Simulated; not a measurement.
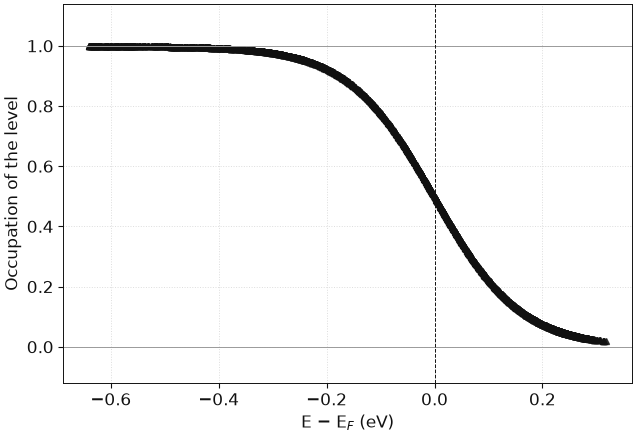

Occupations of the one-electron levels of the k mesh against their energy, from a run on Cl, space group I4_1/amd (No. 141), 2 atoms in the cell, with the program.

Name the smearing function and its width.

Fermi-Dirac smearing with a width of 0.08 eV. The occupations stay between 0 and 1 and have long exponential tails; the slope at the Fermi level is 1/(4 × width).

Cost: the run behind this (2 atoms in its input) took 78 s of wall time on one thread of Intel Xeon 6975P-C (Granite Rapids), with a peak memory of 1.7 GiB. The host was shared with other jobs. The program was a development build.
